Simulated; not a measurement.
# Bi2O: from a guess to a relaxed structure, part 2 of 4

Where does this trial cell of Bi2O go when cell and atoms are let free?

DFT PBE, scalar-relativistic, plane waves, PAW. The steps go on from the part before.

### 3 A loose first relaxation

input.yaml reads:

```yaml
crystal:
  lattice:
    - [-3.81129946, 3.81129946, 3.09345336]
    - [3.81129946, -3.81129946, 3.09345336]
    - [3.81129946, 3.81129946, -3.09345336]
  atoms:
    - { symbol: Bi, position: [0.66409999, 0.16409999, 0.82819998] }
    - { symbol: Bi, position: [0.16409999, 0.33590001, 0.5] }
    - { symbol: Bi, position: [0.33590001, 0.83590001, 0.17180002] }
    - { symbol: Bi, position: [0.83590001, 0.66409999, 0.5] }
    - { symbol: O, position: [0.25, 0.25, 0.0] }
    - { symbol: O, position: [0.75, 0.75, 0.0] }
basis:
  ecutwfc: 420
kpoints:
  mp_grid: { grid: [4, 4, 4] }
hamiltonian:
  xc: pbe
scf:
  occupations: { method: gaussian, width: 0.1 }
  lower_state_search: "off"
output:
  forces: true
  stress: true
  eigenvalues: true
relax:
  adjacent_minimum: "off"
  f_tol: 0.04
  max_steps: 70
  cell: { stress_tol: 0.4 }
```

Launch:

```sh
> dft run input.yaml --threads 1 --pin off --max-ram 2560MiB --backend cpu --events-out ev --progress --plain --runs-dir out
```

Output:

```text
Warning: RAYON_NUM_THREADS=1 ignored (pool sized by the plan → 1); use --threads N
Engine: dft, x86_64-unknown-linux-gnu
Pseudopotentials: kind: paw
Pseudopotential: Bi, paw, valence charge 15, recommended cutoff 420 eV (normal), Bi.paw
Pseudopotential: O, paw, valence charge 6, recommended cutoff 420 eV (normal), O.paw
Functional definition: PBE
  parameter kappa = 0.804
  parameter beta = 0.06672455060314922
  exchange = pbe_x(kappa = kappa, mu = beta*pi^2/3)
  correlation = pbe_c(beta = beta)
Crystal: 6 atoms, lattice volume = 179.742 Å³
Basis set: ecut = 420 eV, 3535 PW (Γ), exchange–correlation on 90×90×90 points (8 copies of the dense FFT grid, shifted against one another)
Bands: 44, of which v1, the nominal top of the filled ones, is band 36 counted from 1 (35 counted from 0)
Symmetry: 16 space group operations
Space group: I4/mcm (ITA 140), of the structure as read, at distance tolerance 5.6e-5 Å
k-points: 13 of 64
Non-local potential: Bi, projectors of the file, l = 0: 2, l = 1: 2, l = 2: 2, l = 3: 2
Non-local potential: O, projectors of the file, l = 0: 2, l = 1: 2, l = 2: 1
PAW form: soft (Blöchl's): semilocal exchange-correlation on the pseudo side does not see the compensation charge
PAW one-centre angular grid: Bi, 590 points (default); XC on 64 Gauss nodes
PAW one-centre angular grid: O, 110 points (default); XC on 64 Gauss nodes
Initial density: superposition of atomic densities (neutral atoms: chi_scale 0, normalization atom), corrected by the library's trained network
Initial wavefunctions: pseudopotential atomic-orbital guess
Functional: x = pbe(κ = 0.804, μ = 0.2195149727645171), c = pbe(β = 0.06672455060314922)
SCF iter   1: F=—  HF=-50713.085110 eV  |F-HF|=—  |Δ(HF+E_count)|=         —  Δρ=9.88e-3  dr2=3.08e-1  ethr=1.77e-3  ⟨swp⟩=8.7  Hψ=2513  notcnv=0
preconditioner: auto → Kerker (q_TF=auto, 2.342 Å⁻¹)  [metal: Δε(μ)=0.024 eV  Ē_g=16.939 eV  σ=0.100 eV  W_gap=0.14  n_scr=46 (ndim 8)  ℏωp=23.5 eV  f_vac=0.000  D(μ)=5.30/eV (n_scr^D=34)]
SCF iter   2: F=—  HF=-50713.063056 eV  |F-HF|=—  |Δ(HF+E_count)|=   2.21e-2  Δρ=4.73e-3  dr2=8.84e-2  ethr=4.28e-4  ⟨swp⟩=1.0  Hψ=676  notcnv=0  defer=1
SCF iter   3: F=—  HF=-50713.055283 eV  |F-HF|=—  |Δ(HF+E_count)|=   7.77e-3  Δρ=1.61e-3  dr2=2.45e-3  ethr=1.23e-4  ⟨swp⟩=1.2  Hψ=554  notcnv=0  defer=1
SCF iter   4: F=—  HF=-50713.055130 eV  |F-HF|=—  |Δ(HF+E_count)|=   1.53e-4  Δρ=9.97e-4  dr2=2.04e-3  ethr=3.40e-6  ⟨swp⟩=2.0  Hψ=763  notcnv=0  defer=1
SCF iter   5: F=—  HF=-50713.054936 eV  |F-HF|=—  |Δ(HF+E_count)|=   1.94e-4  Δρ=4.21e-4  dr2=4.70e-4  ethr=2.83e-6  ⟨swp⟩=1.0  Hψ=551  notcnv=0  defer=1
SCF iter   6: F=—  HF=-50713.054883 eV  |F-HF|=—  |Δ(HF+E_count)|=   5.28e-5  Δρ=7.12e-5  dr2=1.40e-5  ethr=6.52e-7  ⟨swp⟩=1.1  Hψ=552  notcnv=0  defer=1
SCF iter   7: F=—  HF=-50713.054871 eV  |F-HF|=—  |Δ(HF+E_count)|=   1.22e-5  Δρ=1.02e-5  dr2=1.96e-7  ethr=1.94e-8  ⟨swp⟩=2.1  Hψ=705  notcnv=0  defer=1
SCF iter   8: F=-50713.054871 eV  HF=-50713.054871 eV  |F-HF|=1.70e-8  |Δ(HF+E_count)|=   6.44e-8  Δρ=3.33e-6  dr2=2.60e-8  ethr=1.39e-10  ⟨swp⟩=9.4  Hψ=2459  notcnv=0
SCF 1 converged in 8 iterations: F = -50713.054871 eV  dr2 = 2.60e-8
relax step   1: F+E_penalty+E_count = -50713.05487059 eV  Δ(F+E_penalty+E_count) = +0.000e0 eV  max|allowed force component| = 2.892e-1 eV/Å  Δτ_max = 0.0000 Å  P = -11.614 GPa  Ω = 179.742 Å³  (8 SCF iters, dr2 threshold 1.00e-7 eV, accepted)
Crystal: 6 atoms, lattice volume = 158.543 Å³
Basis set: ecut = 420 eV, 3107 PW (Γ), exchange–correlation on 90×90×90 points (8 copies of the dense FFT grid, shifted against one another)
Initial density: handed on by an earlier stage of this run
Initial wavefunctions: those handed on with the density
iter 1 solved again at ethr=9.94e-5 eV; its pass at ethr=3.10e-3 eV (dr2=7.16e-2 eV) is discarded
SCF iter   1: F=—  HF=-50714.704892 eV  |F-HF|=—  |Δ(HF+E_count)|=         —  Δρ=4.77e-3  dr2=7.28e-2  ethr=9.94e-5  ⟨swp⟩=1.9  Hψ=3316  notcnv=0
preconditioner: auto → Kerker (q_TF=auto, 2.392 Å⁻¹)  [metal: Δε(μ)=0.048 eV  Ē_g=17.335 eV  σ=0.100 eV  W_gap=0.26  n_scr=34 (ndim 8)  ℏωp=25.0 eV  f_vac=0.000  D(μ)=6.73/eV (n_scr^D=62)]
SCF iter   2: F=—  HF=-50714.700291 eV  |F-HF|=—  |Δ(HF+E_count)|=   4.60e-3  Δρ=2.56e-3  dr2=2.37e-2  ethr=9.94e-5  ⟨swp⟩=1.0  Hψ=572  notcnv=0
SCF iter   3: F=—  HF=-50714.697745 eV  |F-HF|=—  |Δ(HF+E_count)|=   2.55e-3  Δρ=5.20e-4  dr2=1.21e-3  ethr=3.29e-5  ⟨swp⟩=1.0  Hψ=572  notcnv=0
SCF iter   4: F=—  HF=-50714.697513 eV  |F-HF|=—  |Δ(HF+E_count)|=   2.31e-4  Δρ=2.02e-4  dr2=9.10e-5  ethr=1.68e-6  ⟨swp⟩=2.4  Hψ=872  notcnv=0
SCF iter   5: F=—  HF=-50714.697465 eV  |F-HF|=—  |Δ(HF+E_count)|=   4.82e-5  Δρ=5.76e-5  dr2=7.95e-6  ethr=1.26e-7  ⟨swp⟩=2.2  Hψ=879  notcnv=0
SCF iter   6: F=—  HF=-50714.697466 eV  |F-HF|=—  |Δ(HF+E_count)|=   7.45e-7  Δρ=1.72e-5  dr2=8.57e-7  ethr=1.10e-8  ⟨swp⟩=2.3  Hψ=820  notcnv=0
SCF iter   7: F=-50714.697466 eV  HF=-50714.697466 eV  |F-HF|=2.95e-9  |Δ(HF+E_count)|=   2.70e-8  Δρ=3.85e-6  dr2=3.10e-8  ethr=8.33e-10  ⟨swp⟩=5.8  Hψ=2237  notcnv=0
SCF 2 converged in 7 iterations: F = -50714.697466 eV  dr2 = 3.10e-8
relax step   2: F+E_penalty+E_count = -50714.69746590 eV  Δ(F+E_penalty+E_count) = -1.643e0 eV  max|allowed force component| = 3.579e-1 eV/Å  Δτ_max = 0.0408 Å  P = -9.778 GPa  Ω = 158.543 Å³  energy of the carried Pulay correction = +2.187e-2 eV  (7 SCF iters, dr2 threshold 6.00e-7 eV, accepted)
Crystal: 6 atoms, lattice volume = 140.430 Å³
Basis set: ecut = 420 eV, 2757 PW (Γ), exchange–correlation on 90×90×90 points (8 copies of the dense FFT grid, shifted against one another)
iter 1 solved again at ethr=4.84e-5 eV; its pass at ethr=3.10e-3 eV (dr2=3.49e-2 eV) is discarded
SCF iter   1: F=—  HF=-50715.937534 eV  |F-HF|=—  |Δ(HF+E_count)|=         —  Δρ=4.59e-3  dr2=3.54e-2  ethr=4.84e-5  ⟨swp⟩=1.5  Hψ=3346  notcnv=0
preconditioner: auto → Resta (q_TF=auto, 2.441 Å⁻¹)  ε∞=3.2  [insulator: Δε(μ)=0.166 eV  Ē_g=17.779 eV  σ=0.100 eV  W_gap=0.73  n_scr=34 (ndim 8)  ℏωp=26.6 eV  f_vac=0.000  D(μ)=3.03/eV (n_scr^D=16)  ε∞_Penn≈3.2]
SCF iter   2: F=—  HF=-50715.932089 eV  |F-HF|=—  |Δ(HF+E_count)|=   5.45e-3  Δρ=2.52e-3  dr2=1.11e-2  ethr=4.84e-5  ⟨swp⟩=1.0  Hψ=572  notcnv=0
SCF iter   3: F=—  HF=-50715.930208 eV  |F-HF|=—  |Δ(HF+E_count)|=   1.88e-3  Δρ=3.58e-4  dr2=2.10e-4  ethr=1.55e-5  ⟨swp⟩=2.0  Hψ=741  notcnv=0
SCF iter   4: F=—  HF=-50715.930196 eV  |F-HF|=—  |Δ(HF+E_count)|=   1.26e-5  Δρ=9.89e-5  dr2=1.17e-5  ethr=2.91e-7  ⟨swp⟩=3.0  Hψ=1061  notcnv=0
iter 5 did not close the SCF: its close was put off for the readings that it lacked (scf_convergence_deferred on its scf_iter line)
SCF iter   5: F=-50715.930200 eV  HF=-50715.930200 eV  |F-HF|=8.10e-8  |Δ(HF+E_count)|=   4.56e-6  Δρ=1.86e-5  dr2=3.85e-7  ethr=1.63e-8  ⟨swp⟩=2.0  Hψ=776  notcnv=0
SCF iter   6: F=-50715.930200 eV  HF=-50715.930200 eV  |F-HF|=9.73e-9  |Δ(HF+E_count)|=   1.16e-8  Δρ=4.52e-6  dr2=3.07e-8  ethr=5.35e-10  ⟨swp⟩=3.5  Hψ=2462  notcnv=0
SCF 3 converged in 6 iterations: F = -50715.930200 eV  dr2 = 3.07e-8
relax step   3: F+E_penalty+E_count = -50715.93020045 eV  Δ(F+E_penalty+E_count) = -1.233e0 eV  max|allowed force component| = 2.870e-1 eV/Å  Δτ_max = 0.0746 Å  P = -5.898 GPa  Ω = 140.430 Å³  energy of the carried Pulay correction = +4.285e-2 eV  (6 SCF iters, dr2 threshold 6.00e-7 eV, accepted)
[... 11 lines left out ...]
relax step   4: F+E_penalty+E_count = -50716.40254294 eV  Δ(F+E_penalty+E_count) = -4.723e-1 eV  max|allowed force component| = 1.234e-2 eV/Å  Δτ_max = 0.1045 Å  P = +1.766 GPa  Ω = 126.279 Å³  energy of the carried Pulay correction = +6.099e-2 eV  (6 SCF iters, dr2 threshold 6.00e-7 eV, accepted)
[... 11 lines left out ...]
relax step   5: F+E_penalty+E_count = -50716.42520591 eV  Δ(F+E_penalty+E_count) = -2.266e-2 eV  max|allowed force component| = 4.278e-2 eV/Å  Δτ_max = 0.0292 Å  P = -0.452 GPa  Ω = 130.293 Å³  energy of the carried Pulay correction = +5.567e-2 eV  (6 SCF iters, dr2 threshold 6.00e-7 eV, accepted)
[... 11 lines left out ...]
relax step   6: F+E_penalty+E_count = -50716.42864066 eV  Δ(F+E_penalty+E_count) = -3.435e-3 eV  max|allowed force component| = 3.117e-3 eV/Å  Δτ_max = 0.0335 Å  P = -0.209 GPa  Ω = 130.410 Å³  energy of the carried Pulay correction = +5.552e-2 eV  (6 SCF iters, dr2 threshold 5.19e-7 eV, accepted)
[... 12 lines left out ...]
relax step   7: F+E_penalty+E_count = -50716.41201807 eV  Δ(F+E_penalty+E_count) = +1.662e-2 eV  max|allowed force component| = 3.029e-3 eV/Å  Δτ_max = 0.0000 Å  P = -0.383 GPa  Ω = 130.410 Å³  stress off target by 4.63e-1 GPa  SCF on the basis re-selected at this cell (its energy is not comparable with the rows above)  (6 SCF iters)
[... 14 lines left out ...]
relax step   8: F+E_penalty+E_count = -50716.41396038 eV  Δ(F+E_penalty+E_count) = -1.942e-3 eV  max|allowed force component| = 1.216e-4 eV/Å  Δτ_max = 0.0020 Å  P = +0.114 GPa  Ω = 129.601 Å³  energy of the carried Pulay correction = +1.181e-3 eV  (6 SCF iters, dr2 threshold 5.36e-7 eV, accepted)
iter 1 solved again at ethr=2.33e-7 eV; its pass at ethr=3.10e-3 eV (dr2=1.68e-4 eV) is discarded
SCF iter   1: F=—  HF=-50716.412775 eV  |F-HF|=—  |Δ(HF+E_count)|=         —  Δρ=3.42e-5  dr2=2.79e-7  ethr=2.33e-7  ⟨swp⟩=3.2  Hψ=4125  notcnv=0
preconditioner: auto → Resta (q_TF=auto, 2.474 Å⁻¹)  ε∞=3.3  [insulator: Δε(μ)=0.141 eV  Ē_g=18.258 eV  σ=0.100 eV  W_gap=0.51  n_scr=42 (ndim 8)  ℏωp=27.7 eV  f_vac=0.000  D(μ)=5.84/eV (n_scr^D=54)  ε∞_Penn≈3.3]
SCF iter   2: F=—  HF=-50716.412775 eV  |F-HF|=—  |Δ(HF+E_count)|=   3.91e-7  Δρ=1.61e-5  dr2=4.21e-8  ethr=3.87e-10  ⟨swp⟩=2.5  Hψ=991  notcnv=0
iter 3 did not close the SCF: its close was put off for the readings that it lacked (scf_convergence_deferred on its scf_iter line)
SCF iter   3: F=-50716.412775 eV  HF=-50716.412775 eV  |F-HF|=3.81e-9  |Δ(HF+E_count)|=   1.14e-7  Δρ=2.57e-6  dr2=1.11e-9  ethr=5.84e-11  ⟨swp⟩=2.0  Hψ=784  notcnv=0
iter 4 did not close the SCF: its close was put off for the readings that it lacked (scf_convergence_deferred on its scf_iter line)
SCF iter   4: F=-50716.412775 eV  HF=-50716.412775 eV  |F-HF|=7.28e-12  |Δ(HF+E_count)|=   3.86e-9  Δρ=1.97e-7  dr2=2.40e-11  ethr=1.54e-12  ⟨swp⟩=2.0  Hψ=787  notcnv=0
iter 5 did not close the SCF: its close was put off for the readings that it lacked (scf_convergence_deferred on its scf_iter line)
SCF iter   5: F=-50716.412775 eV  HF=-50716.412775 eV  |F-HF|=0.00e0  |Δ(HF+E_count)|=  7.28e-12  Δρ=4.24e-8  dr2=2.40e-12  ethr=1.00e-12  ⟨swp⟩=1.0  Hψ=572  notcnv=0
iter 6 did not close the SCF: its close was put off for the readings that it lacked (scf_convergence_deferred on its scf_iter line)
SCF iter   6: F=-50716.412775 eV  HF=-50716.412775 eV  |F-HF|=2.91e-11  |Δ(HF+E_count)|=  1.46e-11  Δρ=8.81e-9  dr2=1.03e-13  ethr=1.00e-12  ⟨swp⟩=1.0  Hψ=572  notcnv=0
SCF iter   7: F=-50716.412775 eV  HF=-50716.412775 eV  |F-HF|=1.46e-11  |Δ(HF+E_count)|=  4.37e-11  Δρ=1.29e-9  dr2=1.58e-15  ethr=1.00e-12  ⟨swp⟩=1.1  Hψ=1197  notcnv=0
SCF 9 converged in 7 iterations: F = -50716.412775 eV  dr2 = 1.58e-15
relax step   9: F+E_penalty+E_count = -50716.41277495 eV  Δ(F+E_penalty+E_count) = +1.185e-3 eV  max|allowed force component| = 1.467e-4 eV/Å  Δτ_max = 0.0000 Å  P = +0.104 GPa  Ω = 129.601 Å³  stress off target by 1.52e-1 GPa  SCF on the basis re-selected at this cell (its energy is not comparable with the rows above)  (7 SCF iters)
basis re-selected at this cell: Δ(F+E_penalty+E_count) = +1.185e-3 eV, ΔP = -0.010 GPa vs the last step (what re-selecting the basis moved, of the pressure what is left beyond the Pulay correction that the steps carried, after the strain that the cell walked since its last selection, with what the two solves' SCF thresholds leave and, on support functions, any second-order correction that the steps lacked; it is no measure of the basis error at this ecutwfc). This SCF's stress stands 1.52e-1 GPa from its target on what of the cell is left free (relax.cell.stress_tol is 4.00e-1 GPa) and its largest allowed force component is 1.47e-4 eV/Å (relax.f_tol is 4.00e-2 eV/Å): within both
SCF converged after 7 iterations
Free energy (F): -50716.412775 eV
Harris-Foulkes:  -50716.412775 eV  (|F-HF|=1.46e-11)
Internal energy: -50716.383554 eV  (E = F + TS)
E sigma→0 (E₀):  -50716.398164 eV
Entropy (-TS):   -0.029221 eV (-4.870 meV/atom)
Fermi energy:    12.358324 eV
--- Per-component energies (eV) ---
  E_band       = -255.937067
  E_kinetic    = 1550.444742
  E_local      = -5853.393184  (includes V_loc(G=0)·N_el)
  E_nonlocal   = 2339.966953
  E_hartree    = 1842.751227
  E_xc         = -753.707963
  E_vxc        = -766.150198  (∫ρ·V_xc dr)
  E_paw        = -42965.317575  (= ΣΔE_a)
  E_vpaw       = -1212.310747  (= ΣTr[D̂ρ^β])
  E_aug_tail   = 0.002914  (compensation charges beyond the density's cutoff)
  E_ewald      = -6877.130667
  E_smearing   = -0.029221  (= −TS)
  E_closure    = -0.000000  (closes the sum)
  Σ components = -50716.412775   (vs F -50716.412775, Δ=0.00e0)
--- Forces (eV/Å), atoms counted from 1 ---
  atom   1  Bi     0.00014670     0.00014670     0.00000000
  atom   2  Bi    -0.00014670     0.00014670     0.00000000
  atom   3  Bi    -0.00014670    -0.00014670     0.00000000
  atom   4  Bi     0.00014670    -0.00014670     0.00000000
  atom   5  O     -0.00000000    -0.00000000     0.00000000
  atom   6  O      0.00000000     0.00000000     0.00000000
  max |Σ_I F_I| component: 2.78e-17 eV/Å
--- Stress (GPa, compression-positive) ---
        0.151635       0.000000       0.000000
        0.000000       0.151635       0.000000
        0.000000      -0.000000       0.008088
  P = ⅓ Tr σ = 0.1038 GPa (1.038 kbar)
--- Band table (eV; the first three rows and the last of 13) ---
  k-point 0: bands = ["-11.0967", "-11.0707", "-11.0615", "-11.0302", "-11.0302", "-11.0024", "-10.9961", "-10.9498", "-10.9193", "-10.9193", "-10.9156", "-10.9156", "-10.9140", "-10.9134", "-10.8751", "-10.8751", "-10.8381", "-10.8221", "-10.7834", "-10.7834", "-5.4364", "-4.5979", "-0.2490", "2.3488", "2.7425", "2.7425", "6.8313", "7.2741", "7.2741", "7.4581", "7.4581", "8.4156", "10.2459", "11.9940", "11.9940", "12.1134", "12.6939", "12.6939", "12.7183", "14.5741", "16.0855", "16.9480", "17.5818", "17.5818"]
  k-point 1: bands = ["-11.0987", "-11.0614", "-11.0432", "-11.0379", "-11.0093", "-10.9975", "-10.9603", "-10.9456", "-10.9421", "-10.9371", "-10.9328", "-10.9084", "-10.9044", "-10.8893", "-10.8794", "-10.8660", "-10.8428", "-10.8370", "-10.8122", "-10.7976", "-5.3423", "-4.6396", "-0.2142", "1.7451", "2.3507", "2.4928", "7.1643", "7.2291", "7.9973", "8.0531", "8.5144", "9.7491", "10.3230", "10.3653", "11.5409", "11.6151", "12.0676", "13.6614", "14.1233", "14.5130", "15.3695", "15.5327", "16.8727", "17.4108"]
  k-point 2: bands = ["-11.0902", "-11.0584", "-11.0488", "-10.9936", "-10.9831", "-10.9760", "-10.9753", "-10.9513", "-10.9479", "-10.9416", "-10.9299", "-10.9143", "-10.8995", "-10.8873", "-10.8871", "-10.8739", "-10.8506", "-10.8472", "-10.8291", "-10.8085", "-5.2402", "-4.6807", "-0.1973", "1.2708", "2.0322", "2.2831", "7.0325", "7.7440", "8.4492", "9.3802", "9.5373", "9.7379", "10.3999", "10.8855", "11.4977", "12.0382", "12.1700", "12.2138", "13.1721", "14.0154", "15.1264", "15.5584", "15.8793", "16.5109"]
  k-point 12: bands = ["-11.0748", "-11.0748", "-11.0663", "-10.9910", "-10.9906", "-10.9906", "-10.9508", "-10.9508", "-10.9502", "-10.9399", "-10.9388", "-10.9104", "-10.9067", "-10.8749", "-10.8655", "-10.8655", "-10.8527", "-10.8527", "-10.8358", "-10.7967", "-5.1005", "-4.7717", "0.5996", "0.5996", "0.7302", "2.7407", "7.8505", "8.2085", "9.4071", "9.4203", "9.4203", "9.9949", "9.9949", "10.1332", "10.5487", "11.3082", "11.5484", "11.5484", "15.2433", "16.2354", "16.2354", "16.6589", "16.8318", "16.8318"]
--- Relaxed structure (7 steps of the walk, 7 accepted, 2 SCFs on fresh bases) ---
  F+E_penalty+E_count = -50716.41277495 eV   max|allowed force component| = 1.467e-4 eV/Å   (the final SCF, on the basis selected at the relaxed cell)
  cell:  # Å, volume = 129.6008 Å³
    - [-3.242073090796858, 3.242073090796858, 3.082493461173565]
    - [3.242073090796858, -3.242073090796858, 3.082493461173565]
    - [3.242073090796858, 3.242073090796858, -3.082493461173565]
  atoms:
    - { symbol: Bi, position: [0.690123710140794, 0.19012371014079396, 0.8802474202815878] }
    - { symbol: Bi, position: [0.19012371014079388, 0.30987628985920607, 0.49999999999999994] }
    - { symbol: Bi, position: [0.30987628985920607, 0.809876289859206, 0.11975257971841219] }
    - { symbol: Bi, position: [0.809876289859206, 0.6901237101407938, 0.49999999999999994] }
    - { symbol: O, position: [0.24999999999999997, 0.24999999999999997, -6.969526667918887e-19] }
    - { symbol: O, position: [0.7499999999999998, 0.7499999999999998, -6.969526667918887e-19] }
```

Run time: 70 s. Hardware: 1 thread of Intel Xeon at 2.70GHz, shared host; peak memory 0.49 GiB.

The steps of the relaxation:

```csv
step,energy from step 1 (eV/cell),largest force component (eV/Å),pressure (GPa),volume (Å³)
1,0.0000,0.2892,-11.61,179.74
2,-1.6426,0.3579,-9.78,158.54
3,-2.8753,0.2870,-5.90,140.43
4,-3.3477,0.0123,1.77,126.28
5,-3.3703,0.0428,-0.45,130.29
6,-3.3738,0.0031,-0.21,130.41
7,-3.3571,0.0030,-0.38,130.41
8,-3.3591,0.0001,0.11,129.60
9,-3.3579,0.0001,0.10,129.60
```

Step 1 is the start. Steps 7, 9 each repeat the geometry before them on a plane-wave basis chosen anew, so the energy can jump there without any move.

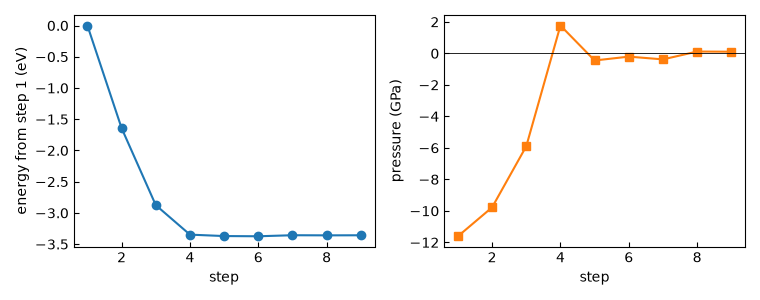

Energy and pressure along the relaxation.

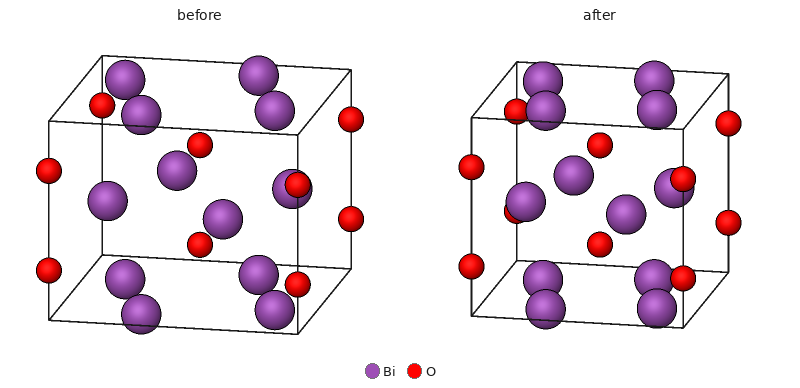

Before and after, at one scale.

Lengths and angles in the start's conventional setting:

|  | before | after | change |
| --- | --- | --- | --- |
| a (Å) | 7.623 | 6.484 | -14.9 % |
| b (Å) | 7.623 | 6.484 | -14.9 % |
| c (Å) | 6.187 | 6.165 | -0.4 % |
| volume (Å³/atom) | 29.96 | 21.60 | -27.9 % |
| shortest distance (Å) | 3.093 | 2.816 | -9.0 % |
| space group (0.01 Å) | I4/mcm | I4/mcm | same |

The run keeps the 16 symmetry operations of the start, so it could not have lowered the symmetry.

[end of part 2 of 4]
